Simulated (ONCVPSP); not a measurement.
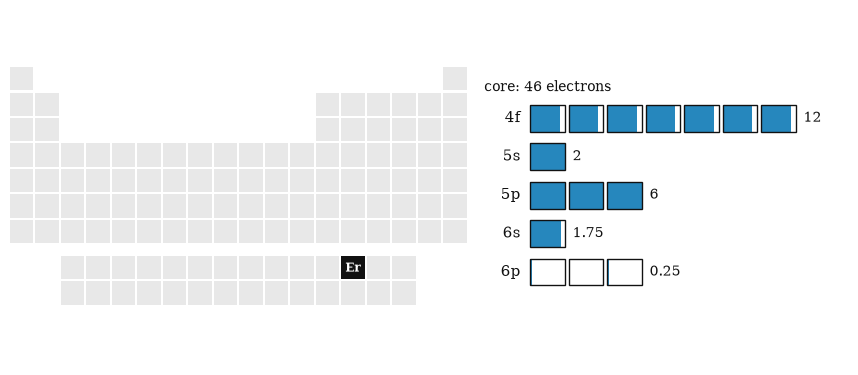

**Figure 1.** Left, the place of erbium in the periodic table; right, the valence shells of the reference configuration: a box for each of the 2l + 1 orbitals, shaded by the share of the shell that is filled, with the electron count at the right. The shells are those of the unaltered input.

Pseudopotential generation, with input and output: Er

Erbium (Er, Z = 68), core [Kr] 4d10, reference valence 4f12 5s2 5p6 6s1.75 6p0.25, valence charge 22. (This line and the method describe the unaltered input from which the odd one was made.) Level asked for: ONCV potential, PBE, scalar-relativistic, made with ONCVPSP 4.0.1.

The input:
```
# ATOM AND REFERENCE CONFIGURATION
# atsym  z   nc   nv     iexc    psfile
  Er 68.00    9    5        4      upf
#
#   n    l    f
    1    0    2.00
    2    0    2.00
    2    1    6.00
    3    0    2.00
    3    1    6.00
    3    2   10.00
    4    0    2.00
    4    1    6.00
    4    2   10.00
    4    3   12.00
    5    0    2.00
    5    1    6.00
    6    0    1.75
    6    1    0.25
#
# PSEUDOPOTENTIAL AND OPTIMIZATION
# lmax
    3
#
#   l,   rc,      ep,       ncon, nbas, qcut
    0    1.75    0.00    3    6    5.40
    1    2.00    0.00    4    8    7.60
    2    2.00    0.09    4    9    5.10
    3    0.85    0.00    5    9   19.10
#
# LOCAL POTENTIAL
# lloc, lpopt,  rc(5),   dvloc0
    1    5    0.65    1.00
#
# VANDERBILT-KLEINMAN-BYLANDER PROJECTORs
# l, nproj, debl
    0    2    3.20
    1    2    0.80
    2    2    1.20
    3    3    3.80
#
# MODEL CORE CHARGE
# icmod, fcfact, rcfact
    3    5.25    1.45
#
# LOG DERIVATIVE ANALYSIS
# epsh1, epsh2, depsh
   -3.00    5.00    0.02
#
# OUTPUT GRID
# rlmax, drl
    6.00    0.01
#
# TEST CONFIGURATIONS
# ncnf
    4
# nvcnf
#   n    l    f
    5
    4    3   12.00
    5    0    2.00
    5    1    6.00
    6    0    2.00
    6    1    0.00
#
    5
    4    3   12.00
    5    0    2.00
    5    1    6.00
    6    0    1.00
    6    1    0.00
#
    5
    4    3   12.00
    5    0    2.00
    5    1    6.00
    6    0    0.00
    6    1    0.00
#
    5
    4    3   10.00
    5    0    2.00
    5    1    6.00
    6    0    0.00
    6    1    0.00
#
```

Hardware: 1 CPU thread, shared host.

Command:
```bash
oncvpsp.x < Er.dat > Er.out
```

Log (extracts):
```
ONCVPSP  (Optimized Norm-Conservinng Vanderbilt PSeudopotential)
scalar-relativistic version 4.0.1

ONCVPSP  (Optimized Norm-Conservinng Vanderbilt PSeudopotential)
scalar-relativistic version 4.0.1 03/01/2019

While it is not required under the terms of the GNU GPL, it is
suggested that you cite D. R. Hamann, Phys. Rev. B 88, 085117 (2013)
in any publication utilizing these pseudopotentials.

test_data: rc < rc(lloc) for l = 0.  Not allowed.
test_data: rc < rc(lloc) for l = 3.  Not allowed.
ERROR: test_data found   2 ERROR; stopping
```

Outcome:

```
quantity                   value
 outcome  refused by the program
```

What went wrong:

The input is odd on purpose: lloc set to 1. The generator stopped with the message “test_data: rc < rc(lloc) for l = 0. Not allowed.”. In words: the input breaks a rule of the program: no channel may have a smaller radius than the local channel.

Time and hardware: the ONCVPSP run behind this lasted 0.01 s of wall time on one thread (processor not recorded).
